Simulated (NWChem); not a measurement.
# the pair BGeH5···BH2Cl, step by step

Aim: a single-point energy (singlet B2GeH7Cl, HF/6-31G*), then the energy (singlet BGeH5, HF/6-31G*), then the energy (singlet BH2Cl, HF/6-31G*), then the energy (singlet BGeH5, HF/6-31G*), then a single-point energy (singlet BH2Cl, HF/6-31G*) of B2ClGeH7 and its partners. 

The results are computed with NWChem 7.3.0.

## Step 1: The system as given

B2GeH7Cl has 11 atoms, charge 0, and is taken as a singlet. The two molecules were placed rigidly side by side, at 0.8 times their contact distance; the pair isn't optimised.

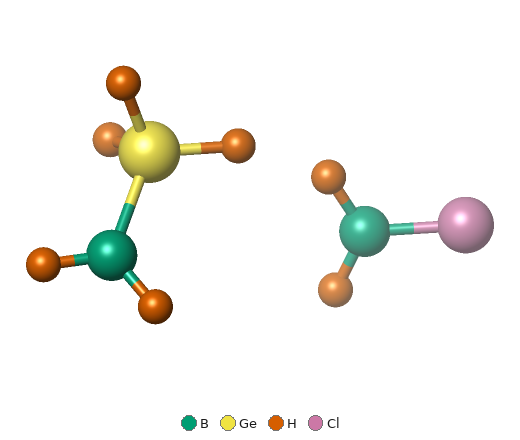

The structure, seen from a chosen angle (boron teal, germanium yellow, hydrogen orange, chlorine pink).

## Step 2: A single-point energy at HF/6-31G(d) (spherical functions) (run 1)

File work.nw:

```
START work
TITLE "B2ClGeH7 energy"
memory stack 880 mb heap 220 mb global 1100 mb

GEOMETRY noautosym nocenter noautoz
  B    -0.001260   -1.210090    0.274630
  Ge    0.040140    0.795810   -0.176870
  H    -1.053160   -1.774890    0.319330
  H     0.988940   -1.839590    0.495130
  H    -0.609860    1.029410   -1.555670
  H    -0.808560    1.575910    0.847230
  H     1.443740    1.423410   -0.203770
  B     4.033180    1.033230   -1.613220
  Cl    5.623980    1.696650   -1.431620
  H     3.121460    1.619120   -1.121230
  H     3.914890    0.017920   -2.222730
END

BASIS spherical bse
  * library 6-31G*
END

SCF
  thresh 1e-08
  maxiter 80
  noprint "final vectors analysis"
END

TASK scf energy
```

Launch:

```console
$ nwchem work.nw > work.out
```

The log of the run:

```text
[...]
  functions       =    92
[...]
  wavefunction    = RHF
[...]
         Total SCF energy =  -2587.962666979724
      One-electron energy =  -4065.320832395375
      Two-electron energy =   1243.859285284176
 Nuclear repulsion energy =    233.498880131476
        Time for solution =     14.7s
[...]
```

It took 16 s on 1 thread of Intel Xeon 6975P-C (Granite Rapids), shared host; peak memory 0.097 GiB.

## Step 3: BGeH5: a single-point energy at HF/6-31G(d) (spherical functions) (run 2)

File bgeh5.nw:

```
start bgeh5
title "BGeH5 energy"
memory 2200 mb

geometry units angstrom noautosym nocenter noautoz
 B     -0.001260    -1.210090     0.274630
 Ge     0.040140     0.795810    -0.176870
 H     -1.053160    -1.774890     0.319330
 H      0.988940    -1.839590     0.495130
 H     -0.609860     1.029410    -1.555670
 H     -0.808560     1.575910     0.847230
 H      1.443740     1.423410    -0.203770
end

basis spherical bse
 B library 6-31G*
 Ge library 6-31G*
 H library 6-31G*
end

scf
 thresh 1e-08
 maxiter 80
 print low
end

task scf energy
```

Launch:

```console
$ nwchem bgeh5.nw > bgeh5.out
```

The log of the run:

```text
[...]
  functions       =    56
[...]
  wavefunction    = RHF
[...]
         Total SCF energy =  -2102.619049785182
      One-electron energy =  -3119.364540821688
      Two-electron energy =    921.894116586290
 Nuclear repulsion energy =     94.851374450216
        Time for solution =      6.3s
 Task  times  cpu:        6.6s     wall:        6.6s
[...]
```

Wall time 7.2 s (1 thread of Intel Xeon 6975P-C (Granite Rapids), shared host); peak memory 0.096 GiB.

## Step 4: BH2Cl: a single-point energy at HF/6-31G(d) (spherical functions) (run 3)

File bclh2.nw:

```
echo
START bclh2
memory 2200 mb

GEOMETRY units atomic noautosym nocenter noautoz
  B      7.62160561     1.95252172    -3.04854398
  Cl    10.62778193     3.20620383    -2.70536971
  H      5.89870451     3.05969336    -2.11881762
  H      7.39806991     0.03386389    -4.20035095
END

BASIS "ao basis" spherical bse
  B library 6-31G*
  Cl library 6-31G*
  H library 6-31G*
END

SCF
  singlet
  rhf
  thresh 1e-08
  maxiter 80
  print low
END

TASK scf energy
```

Launch:

```console
$ nwchem bclh2.nw > bclh2.out
```

The log of the run:

```text
[...]
  functions       =    36
[...]
  wavefunction    = RHF
[...]
         Total SCF energy =   -485.348840539839
      One-electron energy =   -744.275011723719
      Two-electron energy =    221.143216431223
 Nuclear repulsion energy =     37.782954752657
        Time for solution =      1.4s
 Task  times  cpu:        1.5s     wall:        1.5s
[...]
```

Wall time 2 s (1 thread of Intel Xeon 6975P-C (Granite Rapids), shared host); peak memory 0.097 GiB.

## Step 5: BGeH5 among ghost functions: a single-point energy at HF/6-31G(d) (spherical functions, with ghost functions) (run 4)

File bgeh5.nw:

```
echo
start bgeh5
title "BGeH5 energy"
memory stack 880 mb heap 220 mb global 1100 mb
geometry units angstrom noautosym nocenter noautoz
 B       -0.001260      -1.210090       0.274630
 Ge       0.040140       0.795810      -0.176870
 H       -1.053160      -1.774890       0.319330
 H        0.988940      -1.839590       0.495130
 H       -0.609860       1.029410      -1.555670
 H       -0.808560       1.575910       0.847230
 H        1.443740       1.423410      -0.203770
 bqB      4.033180     1.033230    -1.613220
 bqCl     5.623980     1.696650    -1.431620
 bqH      3.121460     1.619120    -1.121230
 bqH      3.914890     0.017920    -2.222730
end
basis spherical bse
 B library 6-31G*
 Ge library 6-31G*
 H library 6-31G*
 bqB library B 6-31G*
 bqCl library Cl 6-31G*
 bqH library H 6-31G*
end
scf
 thresh 1e-08
 maxiter 80
 print low
end
task scf energy
```

Launch:

```console
$ nwchem bgeh5.nw > bgeh5.out
```

The log of the run:

```text
[...]
  functions       =    92
[...]
  wavefunction    = RHF
[...]
         Total SCF energy =  -2102.619232717170
      One-electron energy =  -3119.358202762483
      Two-electron energy =    921.887595595097
 Nuclear repulsion energy =     94.851374450216
        Time for solution =     13.7s
 Task  times  cpu:       14.1s     wall:       14.1s
[...]
```

Run time: 15 s. Hardware: 1 thread of Intel Xeon 6975P-C (Granite Rapids), shared host; peak memory 0.096 GiB.

## Step 6: BH2Cl among ghost functions: a single-point energy at HF/6-31G(d) (spherical functions, with ghost functions) (run 5)

File test.nw:

```
start test
memory 2200 mb

geometry noautosym nocenter noautoz
  B        4.033180       1.033230      -1.613220
  Cl       5.623980       1.696650      -1.431620
  H        3.121460       1.619120      -1.121230
  H        3.914890       0.017920      -2.222730
  bqB     -0.001260    -1.210090     0.274630
  bqGe     0.040140     0.795810    -0.176870
  bqH     -1.053160    -1.774890     0.319330
  bqH      0.988940    -1.839590     0.495130
  bqH     -0.609860     1.029410    -1.555670
  bqH     -0.808560     1.575910     0.847230
  bqH      1.443740     1.423410    -0.203770
end

basis spherical bse
  B library 6-31G*
  Cl library 6-31G*
  H library 6-31G*
  bqB library B 6-31G*
  bqGe library Ge 6-31G*
  bqH library H 6-31G*
end

scf
  thresh 1e-08
  maxiter 80
  print low
end

task scf energy
```

Launch:

```console
$ nwchem test.nw > test.out
```

The log of the run:

```text
[...]
  functions       =    92
[...]
  wavefunction    = RHF
[...]
         Total SCF energy =   -485.348965067096
      One-electron energy =   -744.269788429634
      Two-electron energy =    221.137865865814
 Nuclear repulsion energy =     37.782957496724
        Time for solution =     10.8s
 Task  times  cpu:       11.0s     wall:       11.0s
[...]
```

Wall time 12 s (1 thread of Intel Xeon 6975P-C (Granite Rapids), shared host); peak memory 0.097 GiB.

## Step 7: Outcome

```
                                                                                                                  quantity           value
                                                                                            run 1, HF/6-31G*: total energy  -2587.96267 Eh
                                                                                           run 1, HF/6-31G*: dipole moment          1.44 D
                                                                                                       BGeH5: total energy  -2102.61905 Eh
                                                                                                       BH2Cl: total energy   -485.34884 Eh
                                                                                 BGeH5 among ghost functions: total energy  -2102.61923 Eh
                                                                                 BH2Cl among ghost functions: total energy   -485.34897 Eh
              interaction energy of the rigid parts BGeH5 and BH2Cl (parts in their own basis; closest atoms 1.92 Å apart)        0.142 eV
interaction energy of the rigid parts BGeH5 and BH2Cl (parts in the whole basis, counterpoise; closest atoms 1.92 Å apart)        0.151 eV
```

The interaction energy of the rigid parts BGeH5 and BH2Cl (parts in their own basis; closest atoms 1.92 Å apart) is 0.14 eV (3.3 kcal/mol): the parts repel at this shape. Without counterpoise this holds the superposition error of the basis. The interaction energy of the rigid parts BGeH5 and BH2Cl (parts in the whole basis, counterpoise; closest atoms 1.92 Å apart) is 0.15 eV (14.5 kJ/mol): the parts repel at this shape. The basis-set superposition error is 0.8 kJ/mol.
